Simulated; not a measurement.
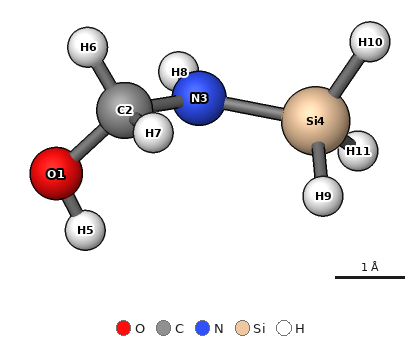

Fig. 1: The starting structure (ball-and-stick view, seen at a tilt; atoms are numbered from 1 in the order of the input). Bond lengths as drawn: C–H 1.08 Å, C–N 1.45 Å, C–O 1.43 Å, H–N 1.00 Å, H–O 0.97 Å, H–Si 1.49 Å and N–Si 1.75 Å.

# CH7NOSi (charge +1): geometry relaxation (part 1 of 3)

System: CH7NOSi, charge +1, multiplicity 2.
Method: HF/3-21G, UHF.

The geometry was optimised with HF/3-21G. Figures and captions count atoms from 1; the log counts them from 0 in places.

### The input
```yaml
basis:
  gaussian:
    orbitals: 3-21G.json
crystal:
  periodic: [false, false, false]
  atoms:
    - {symbol: O, position_ang: [-1.282217, 1.746793, -0.673922]}
    - {symbol: C, position_ang: [-0.003140, 1.248794, -0.258171]}
    - {symbol: N, position_ang: [0.180122, -0.156261, -0.557759]}
    - {symbol: Si, position_ang: [0.489465, -1.453119, 0.576532]}
    - {symbol: H, position_ang: [-1.981030, 1.179106, -0.320803]}
    - {symbol: H, position_ang: [0.708032, 1.863971, -0.787321]}
    - {symbol: H, position_ang: [0.140090, 1.394095, 0.806059]}
    - {symbol: H, position_ang: [0.150908, -0.355581, -1.540159]}
    - {symbol: H, position_ang: [-0.136327, -1.086043, 1.876458]}
    - {symbol: H, position_ang: [1.929797, -1.733577, 0.832917]}
    - {symbol: H, position_ang: [-0.130500, -2.705378, 0.067170]}
relax: {}
total_charge: 1
hamiltonian:
  xc: hf
magnetization:
  spin_polarized: true
  initial_magnetization: 1
```

Command:
```bash
dft run job.yaml --threads 1 --pin off --max-ram 3480MiB --events-out events.jsonl --progress --plain --runs-dir runs
```

### Output
```
The last accepted step is kept in runs//last_step.txt (removed where the run ends without a failure and the disk answers)
Functional definition: HF
  name "HF"
  exchange = exact_x
  correlation = 0
673 factors; integrals over basis functions are off by at most 4.8e-4 eV
mean field evaluation 1: about -12440.1838 eV, gradient 3.2e1 eV
mean field evaluation 2: about -12440.4061 eV, gradient 3.2e1 eV
mean field evaluation 4: about -12445.8962 eV, gradient 4.2e0 eV
mean field evaluation 8: about -12446.5159 eV, gradient 5.2e-1 eV
mean field evaluation 16: about -12440.9423 eV, gradient 2.4e1 eV
mean field evaluation 32: about -12440.7190 eV, gradient 2.3e1 eV
mean field evaluation 64: about -12446.5142 eV, gradient 7.3e-1 eV
mean field -12446.52482343 eV, -457.4013507036 hartree, gradient 2.3e-5 eV, S^2 0.765055; 0 other end points of the search recorded, 0 dependent functions left out
the calculation of the forces begins
reference -12446.52482343 eV, -457.4013507036 hartree; 21, 20 occupied and 33, 34 virtual orbitals, 673 factors
relax step   1: F+E_penalty+E_count = -12446.52482343 eV  Δ(F+E_penalty+E_count) = +0.000e0 eV  max|allowed force component| = 3.885e0 eV/Å  Δτ_max = 0.0000 Å  (90 SCF iters, accepted)
these checks for a lower state are left out or cut short: starts, cluster_reference, orbital_swaps, neighbouring_geometries, increment
673 factors; integrals over basis functions are off by at most 4.9e-4 eV
mean field -12447.03338603 eV, -457.4200400343 hartree, gradient 7.0e-5 eV, S^2 0.763280; 0 other end points of the search recorded, 0 dependent functions left out
[... from here on the field's lines of each further geometry are left out, up to the last ...]
relax step   2: F+E_penalty+E_count = -12447.03338603 eV  Δ(F+E_penalty+E_count) = -5.086e-1 eV  max|allowed force component| = 1.671e0 eV/Å  Δτ_max = 0.1359 Å  (39 SCF iters, accepted)
relax step   3: F+E_penalty+E_count = -12447.20309299 eV  Δ(F+E_penalty+E_count) = -1.697e-1 eV  max|allowed force component| = 1.479e0 eV/Å  Δτ_max = 0.1942 Å  (40 SCF iters, accepted)
relax step   4: F+E_penalty+E_count = -12447.26158874 eV  Δ(F+E_penalty+E_count) = -5.850e-2 eV  max|allowed force component| = 9.320e-1 eV/Å  Δτ_max = 0.2000 Å  (39 SCF iters, accepted)
relax step   5: F+E_penalty+E_count = -12447.30081069 eV  Δ(F+E_penalty+E_count) = -3.922e-2 eV  max|allowed force component| = 3.716e-1 eV/Å  Δτ_max = 0.0717 Å  (39 SCF iters, accepted)
relax step   6: F+E_penalty+E_count = -12447.32293438 eV  Δ(F+E_penalty+E_count) = -2.212e-2 eV  max|allowed force component| = 3.555e-1 eV/Å  Δτ_max = 0.2000 Å  (39 SCF iters, accepted)
relax step   7: F+E_penalty+E_count = -12447.34071760 eV  Δ(F+E_penalty+E_count) = -1.778e-2 eV  max|allowed force component| = 5.713e-1 eV/Å  Δτ_max = 0.1958 Å  (41 SCF iters, accepted)
relax step   8: F+E_penalty+E_count = -12447.35924908 eV  Δ(F+E_penalty+E_count) = -1.853e-2 eV  max|allowed force component| = 2.742e-1 eV/Å  Δτ_max = 0.0560 Å  (39 SCF iters, accepted)
relax step   9: F+E_penalty+E_count = -12447.36716986 eV  Δ(F+E_penalty+E_count) = -7.921e-3 eV  max|allowed force component| = 1.295e-1 eV/Å  Δτ_max = 0.1113 Å  (39 SCF iters, accepted)
relax step  10: F+E_penalty+E_count = -12447.37068041 eV  Δ(F+E_penalty+E_count) = -3.511e-3 eV  max|allowed force component| = 5.962e-2 eV/Å  Δτ_max = 0.1085 Å  (40 SCF iters, accepted)
relax step  11: F+E_penalty+E_count = -12447.37189047 eV  Δ(F+E_penalty+E_count) = -1.210e-3 eV  max|allowed force component| = 8.971e-2 eV/Å  Δτ_max = 0.0307 Å  (41 SCF iters, accepted)
relax step  12: F+E_penalty+E_count = -12447.37265258 eV  Δ(F+E_penalty+E_count) = -7.621e-4 eV  max|allowed force component| = 6.341e-2 eV/Å  Δτ_max = 0.0270 Å  (41 SCF iters, accepted)
relax step  13: F+E_penalty+E_count = -12447.37359404 eV  Δ(F+E_penalty+E_count) = -9.415e-4 eV  max|allowed force component| = 3.504e-2 eV/Å  Δτ_max = 0.0254 Å  (39 SCF iters, accepted)
relax step  14: F+E_penalty+E_count = -12447.37393707 eV  Δ(F+E_penalty+E_count) = -3.430e-4 eV  max|allowed force component| = 2.416e-2 eV/Å  Δτ_max = 0.0247 Å  (40 SCF iters, accepted)
relax step  15: F+E_penalty+E_count = -12447.37413475 eV  Δ(F+E_penalty+E_count) = -1.977e-4 eV  max|allowed force component| = 3.238e-2 eV/Å  Δτ_max = 0.0205 Å  (39 SCF iters, accepted)
relax step  16: F+E_penalty+E_count = -12447.37427684 eV  Δ(F+E_penalty+E_count) = -1.421e-4 eV  max|allowed force component| = 4.912e-2 eV/Å  Δτ_max = 0.0244 Å  (40 SCF iters, accepted)
relax step  17: F+E_penalty+E_count = -12447.37438458 eV  Δ(F+E_penalty+E_count) = -1.077e-4 eV  max|allowed force component| = 3.575e-2 eV/Å  Δτ_max = 0.0192 Å  (40 SCF iters, accepted)
relax step  18: F+E_penalty+E_count = -12447.37454715 eV  Δ(F+E_penalty+E_count) = -1.626e-4 eV  max|allowed force component| = 4.002e-2 eV/Å  Δτ_max = 0.0460 Å  (40 SCF iters, accepted)
relax step  19: F+E_penalty+E_count = -12447.37468759 eV  Δ(F+E_penalty+E_count) = -1.404e-4 eV  max|allowed force component| = 4.595e-2 eV/Å  Δτ_max = 0.0289 Å  (39 SCF iters, accepted)
relax step  20: F+E_penalty+E_count = -12447.37493822 eV  Δ(F+E_penalty+E_count) = -2.506e-4 eV  max|allowed force component| = 5.094e-2 eV/Å  Δτ_max = 0.0340 Å  (41 SCF iters, accepted)
relax step  21: F+E_penalty+E_count = -12447.37523578 eV  Δ(F+E_penalty+E_count) = -2.976e-4 eV  max|allowed force component| = 6.893e-2 eV/Å  Δτ_max = 0.0576 Å  (40 SCF iters, accepted)
relax step  22: F+E_penalty+E_count = -12447.37551326 eV  Δ(F+E_penalty+E_count) = -2.775e-4 eV  max|allowed force component| = 5.723e-2 eV/Å  Δτ_max = 0.0172 Å  (40 SCF iters, accepted)
relax step  23: F+E_penalty+E_count = -12447.37621063 eV  Δ(F+E_penalty+E_count) = -6.974e-4 eV  max|allowed force component| = 5.884e-2 eV/Å  Δτ_max = 0.0646 Å  (39 SCF iters, accepted)
relax step  24: F+E_penalty+E_count = -12447.37607541 eV  Δ(F+E_penalty+E_count) = +1.352e-4 eV  max|allowed force component| = 1.056e-1 eV/Å  Δτ_max = 0.1072 Å  (39 SCF iters, rejected (line search))
relax step  25: F+E_penalty+E_count = -12447.37678480 eV  Δ(F+E_penalty+E_count) = -5.742e-4 eV  max|allowed force component| = 3.656e-2 eV/Å  Δτ_max = 0.0531 Å  (38 SCF iters, accepted)
relax step  26: F+E_penalty+E_count = -12447.37679917 eV  Δ(F+E_penalty+E_count) = -1.437e-5 eV  max|allowed force component| = 8.845e-2 eV/Å  Δτ_max = 0.0763 Å  (39 SCF iters, accepted)
relax step  27: F+E_penalty+E_count = -12447.37730693 eV  Δ(F+E_penalty+E_count) = -5.078e-4 eV  max|allowed force component| = 5.074e-2 eV/Å  Δτ_max = 0.0083 Å  (32 SCF iters, accepted)
relax step  28: F+E_penalty+E_count = -12447.37754467 eV  Δ(F+E_penalty+E_count) = -2.377e-4 eV  max|allowed force component| = 1.847e-2 eV/Å  Δτ_max = 0.0115 Å  (33 SCF iters, accepted)
relax step  29: F+E_penalty+E_count = -12447.37784696 eV  Δ(F+E_penalty+E_count) = -3.023e-4 eV  max|allowed force component| = 1.562e-2 eV/Å  Δτ_max = 0.0414 Å  (38 SCF iters, accepted)
relax step  30: F+E_penalty+E_count = -12447.37017554 eV  Δ(F+E_penalty+E_count) = +7.671e-3 eV  max|allowed force component| = 2.546e-1 eV/Å  Δτ_max = 0.1939 Å  (37 SCF iters, rejected (line search))
relax step  31: F+E_penalty+E_count = -12447.37763879 eV  Δ(F+E_penalty+E_count) = +2.082e-4 eV  max|allowed force component| = 8.415e-2 eV/Å  Δτ_max = 0.0053 Å  (33 SCF iters, rejected (line search))
relax step  32: F+E_penalty+E_count = -12447.37787119 eV  Δ(F+E_penalty+E_count) = -2.423e-5 eV  max|allowed force component| = 3.788e-3 eV/Å  Δτ_max = 0.0026 Å  (32 SCF iters, accepted)
relax step  33: F+E_penalty+E_count = -12447.37809108 eV  Δ(F+E_penalty+E_count) = -2.199e-4 eV  max|allowed force component| = 8.823e-3 eV/Å  Δτ_max = 0.0380 Å  (38 SCF iters, accepted)
relax step  34: F+E_penalty+E_count = -12447.37565539 eV  Δ(F+E_penalty+E_count) = +2.436e-3 eV  max|allowed force component| = 1.393e-1 eV/Å  Δτ_max = 0.1434 Å  (37 SCF iters, rejected (line search))
relax step  35: F+E_penalty+E_count = -12447.37830508 eV  Δ(F+E_penalty+E_count) = -2.140e-4 eV  max|allowed force component| = 1.153e-2 eV/Å  Δτ_max = 0.0338 Å  (40 SCF iters, accepted)
relax step  36: F+E_penalty+E_count = -12447.37834056 eV  Δ(F+E_penalty+E_count) = -3.548e-5 eV  max|allowed force component| = 5.564e-2 eV/Å  Δτ_max = 0.0733 Å  (39 SCF iters, accepted)
relax step  37: F+E_penalty+E_count = -12447.37855109 eV  Δ(F+E_penalty+E_count) = -2.105e-4 eV  max|allowed force component| = 2.748e-2 eV/Å  Δτ_max = 0.0174 Å  (39 SCF iters, accepted)
relax step  38: F+E_penalty+E_count = -12447.37865916 eV  Δ(F+E_penalty+E_count) = -1.081e-4 eV  max|allowed force component| = 1.402e-2 eV/Å  Δτ_max = 0.0101 Å  (32 SCF iters, accepted)
relax step  39: F+E_penalty+E_count = -12447.37907581 eV  Δ(F+E_penalty+E_count) = -4.167e-4 eV  max|allowed force component| = 3.192e-2 eV/Å  Δτ_max = 0.0619 Å  (40 SCF iters, accepted)
relax step  40: F+E_penalty+E_count = -12447.37248615 eV  Δ(F+E_penalty+E_count) = +6.590e-3 eV  max|allowed force component| = 3.255e-1 eV/Å  Δτ_max = 0.1966 Å  (38 SCF iters, rejected (line search))
relax step  41: F+E_penalty+E_count = -12447.37920163 eV  Δ(F+E_penalty+E_count) = -1.258e-4 eV  max|allowed force component| = 1.406e-1 eV/Å  Δτ_max = 0.0376 Å  (39 SCF iters, accepted)
relax step  42: F+E_penalty+E_count = -12447.37989839 eV  Δ(F+E_penalty+E_count) = -6.968e-4 eV  max|allowed force component| = 1.643e-1 eV/Å  Δτ_max = 0.0482 Å  (40 SCF iters, accepted)
relax step  43: F+E_penalty+E_count = -12447.30474183 eV  Δ(F+E_penalty+E_count) = +7.516e-2 eV  max|allowed force component| = 2.182e0 eV/Å  Δτ_max = 0.1463 Å  (39 SCF iters, rejected (line search))
relax step  44: F+E_penalty+E_count = -12447.38497004 eV  Δ(F+E_penalty+E_count) = -5.072e-3 eV  max|allowed force component| = 2.255e-1 eV/Å  Δτ_max = 0.0731 Å  (38 SCF iters, accepted)
relax step  45: F+E_penalty+E_count = -12447.38703381 eV  Δ(F+E_penalty+E_count) = -2.064e-3 eV  max|allowed force component| = 3.690e-1 eV/Å  Δτ_max = 0.0742 Å  (40 SCF iters, accepted)
relax step  46: F+E_penalty+E_count = -12447.39321421 eV  Δ(F+E_penalty+E_count) = -6.180e-3 eV  max|allowed force component| = 1.852e-1 eV/Å  Δτ_max = 0.1125 Å  (38 SCF iters, accepted)
relax step  47: F+E_penalty+E_count = -12447.39526469 eV  Δ(F+E_penalty+E_count) = -2.050e-3 eV  max|allowed force component| = 2.678e-1 eV/Å  Δτ_max = 0.0830 Å  (39 SCF iters, accepted)
relax step  48: F+E_penalty+E_count = -12447.39716789 eV  Δ(F+E_penalty+E_count) = -1.903e-3 eV  max|allowed force component| = 4.554e-2 eV/Å  Δτ_max = 0.0319 Å  (39 SCF iters, accepted)
relax step  49: F+E_penalty+E_count = -12447.39729727 eV  Δ(F+E_penalty+E_count) = -1.294e-4 eV  max|allowed force component| = 1.126e-2 eV/Å  Δτ_max = 0.0152 Å  (33 SCF iters, accepted)
relax step  50: F+E_penalty+E_count = -12447.39731341 eV  Δ(F+E_penalty+E_count) = -1.614e-5 eV  max|allowed force component| = 1.764e-2 eV/Å  Δτ_max = 0.0122 Å  (32 SCF iters, accepted)
relax step  51: F+E_penalty+E_count = -12447.39732667 eV  Δ(F+E_penalty+E_count) = -1.326e-5 eV  max|allowed force component| = 1.398e-2 eV/Å  Δτ_max = 0.0062 Å  (31 SCF iters, accepted)
the calculation of the forces begins
reference -12447.39733284 eV, -457.4334148329 hartree; 21, 20 occupied and 33, 34 virtual orbitals, 673 factors
relax step  52: F+E_penalty+E_count = -12447.39733284 eV  Δ(F+E_penalty+E_count) = -6.168e-6 eV  max|allowed force component| = 4.285e-3 eV/Å  Δτ_max = 0.0024 Å  (30 SCF iters, accepted)
673 factors; integrals over basis functions are off by at most 6.9e-4 eV
mean field evaluation 416: about -12447.1198 eV, gradient 5.5e-1 eV
```

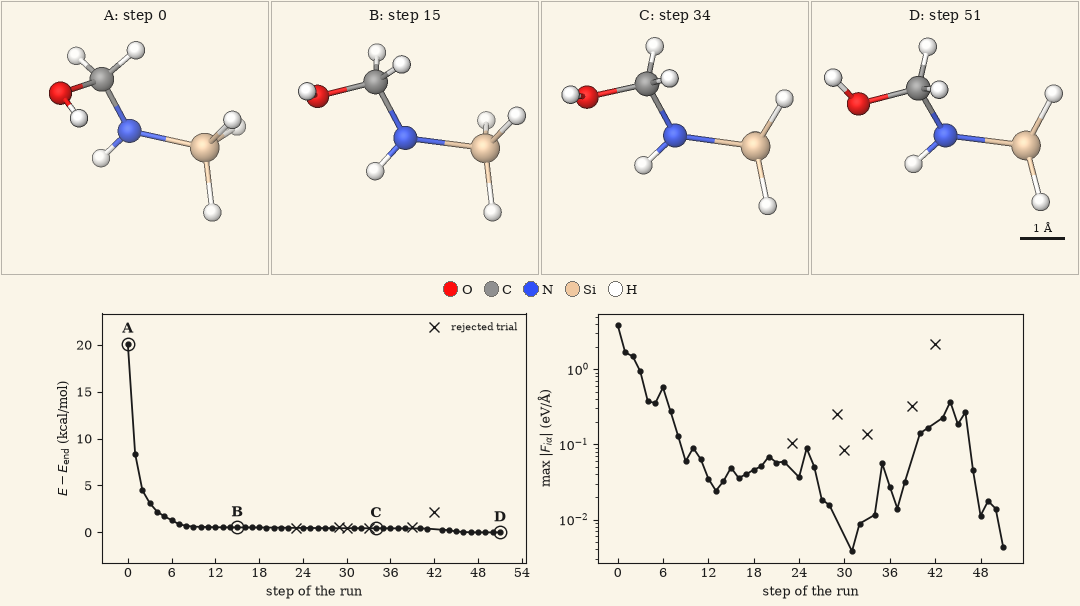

Fig. 2: Frames of the relaxation (ball-and-stick view, seen at a tilt) above the curves, on which the letters mark them (the first geometry is step 0 here and step 1 in the log).

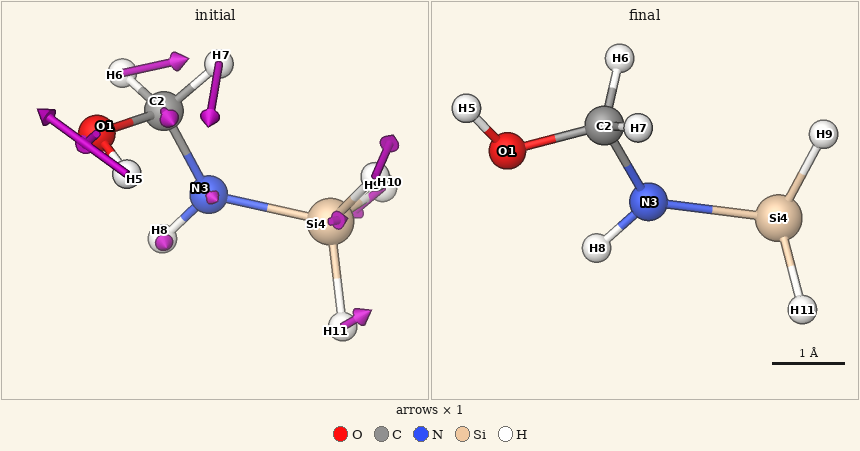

Fig. 3: Before (left) and after (right) the relaxation, at one scale (ball-and-stick view, seen at a tilt). The pink arrows give the displacements, at true length. After 51 geometry steps the energy has fallen by 20.1 kcal/mol. Largest force component: 3.9 eV/Å at the start, 0.0043 eV/Å at the end. The line search rejected the trial steps at points 23, 29, 30, 33, 39, 42 (counted from 0) and went back. H5 moves most after the best rigid fit: 1.74 Å. By element the largest moves are H 1.74 Å, O 0.69 Å, C 0.51 Å, Si 0.37 Å, N 0.25 Å. Among the contacts that change: N3–Si4 1.750 → 1.902 Å, C2–N3 1.448 → 1.491 Å, O1–C2 1.434 → 1.406 Å, Si4–H10 1.490 → 1.468 Å. Among the angles that change: N3–Si4–H10 115.0° → 102.6°, O1–C2–H6 104.3° → 114.5°, O1–C2–N3 112.9° → 102.9°. (Atoms are counted from 1 in the order of the input.)

```
mean field -12447.39733284 eV, -457.4334148329 hartree, gradient 1.3e-5 eV, S^2 0.762879; 1 other end points of the search recorded, 0 dependent functions left out
the calculation of the forces begins
reference -12447.39733284 eV, -457.4334148329 hartree; 21, 20 occupied and 33, 34 virtual orbitals, 673 factors
Total energy: -12447.39733284 eV, -457.4334148329 hartree
Atom 0 at    -0.977590     1.619054    -1.194702 Å, force     0.002001    -0.003064     0.002441 eV/Å
Atom 1 at    -0.447075     1.085957    -0.006522 Å, force     0.002744     0.002594    -0.002502 eV/Å
Atom 2 at     0.007660    -0.270742    -0.424837 Å, force    -0.004285    -0.001591     0.001091 eV/Å
Atom 3 at     0.835743    -1.623688     0.624219 Å, force     0.001786    -0.000292    -0.000200 eV/Å
Atom 4 at    -1.326156     2.518507    -1.118824 Å, force    -0.002003     0.002997    -0.000882 eV/Å
Atom 5 at     0.421449     1.610572     0.371668 Å, force     0.000038    -0.000232     0.000307 eV/Å
Atom 6 at    -1.172144     0.949235     0.786044 Å, force    -0.000859    -0.000841     0.000683 eV/Å
Atom 7 at    -0.197537    -0.398020    -1.419090 Å, force     0.001307    -0.000606    -0.000107 eV/Å
Atom 8 at     0.969195    -0.969445     1.931371 Å, force    -0.000554     0.000493    -0.000241 eV/Å
Atom 9 at     2.093710    -1.861473    -0.093588 Å, force     0.000187     0.000131     0.000050 eV/Å
Atom 10 at    -0.142056    -2.717157     0.565262 Å, force    -0.000363     0.000411    -0.000641 eV/Å
Dipole moment:     0.058612     0.029165     0.264089 e Å
```

### Trajectory as extended XYZ (Å, eV, eV/Å), 42 of the 52 frames kept, from step=1 to step=52
```
11
Properties=species:S:1:pos:R:3:forces:R:3 step=1 energy=-12446.52482
O    -1.2822    1.7468   -0.6739    0.6793  -1.1276  -0.2722
C    -0.0031    1.2488   -0.2582   -0.6563   2.7583   1.2445
N     0.1801   -0.1563   -0.5578    0.1624   1.1782  -2.0291
Si    0.4895   -1.4531    0.5765    0.4613  -3.8853   3.4028
H    -1.9810    1.1791   -0.3208   -0.5212   0.3680   0.1735
H     0.7080    1.8640   -0.7873    0.2238  -0.3999  -0.1624
H     0.1401    1.3941    0.8061   -0.0227  -0.1526  -0.1540
H     0.1509   -0.3556   -1.5402   -0.2276  -0.1893  -0.9013
H    -0.1363   -1.0860    1.8765   -0.0110   0.3583  -0.4716
H     1.9298   -1.7336    0.8329   -0.0637   0.5905  -0.5177
H    -0.1305   -2.7054    0.0672   -0.0241   0.5012  -0.3125
```

Cost: the run behind this (11 atoms in its input) took 53 s (wall time) on one thread of Arm Neoverse V2. The host was shared, and the program was a development build.
